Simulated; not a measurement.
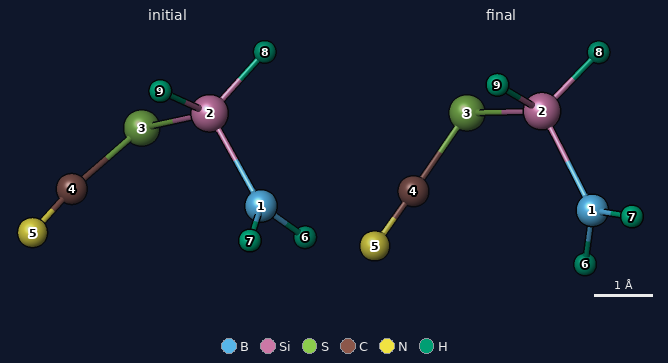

The structure of CH₄BNSSi before (left) and after (right) a relaxation, at one scale.

The picture is a ball-and-stick view, seen at a tilt.

The run prepares the start of a later molecular dynamics calculation, from a guessed geometry.

Level of theory: UKS PBE0-D4/STO-3G. Set-up: collinear spin; force threshold 0.02 eV/Å; at most 40 steps.

### Summarise the run.

The atom that moves furthest after the best rigid fit is H6 (1.06 Å). By element the largest moves are H 1.06 Å, N 0.46 Å, S 0.34 Å, C 0.23 Å, B 0.12 Å, Si 0.11 Å. Near-neighbour distances that change, for instance: S3–C4 1.808 → 1.709 Å, B1–Si2 1.873 → 1.958 Å, C4–N5 1.123 → 1.196 Å, Si2–H9 1.504 → 1.448 Å. Among the angles between lasting bonds that change: S3–Si2–H8 109.4° → 104.2°, B1–Si2–S3 109.3° → 114.0°, S3–C4–N5 173.5° → 178.0°. Among other motions, groups turn about B1–Si2 by about 55°, Si2–S3 by about 20°. After 24 accepted moves (31 points after the start) the energy has fallen by 77.9 kJ/mol. Largest force component: 12 eV/Å at the start, 0.012 eV/Å at the end. The line search rejected the trial steps at points 7, 10, 14, 19, 21, 23, 30 of the run, counted from 0. The forces were under the threshold at step 18 (counted from 0), but the run went on from there.

Limits of the set-up: STO-3G is a minimal basis, so the numbers are rough.

The PBE0-D4/STO-3G relaxation behind this (9 atoms in its input) took 1.7 min on one thread of Arm Neoverse V2, with a peak memory of 0.19 GiB. Command: `dft run input.yaml --threads 1 --pin off --max-ram 2048MiB --backend cpu --events-out ev --progress --plain --runs-dir out`. The host was shared, and the program was a development build.
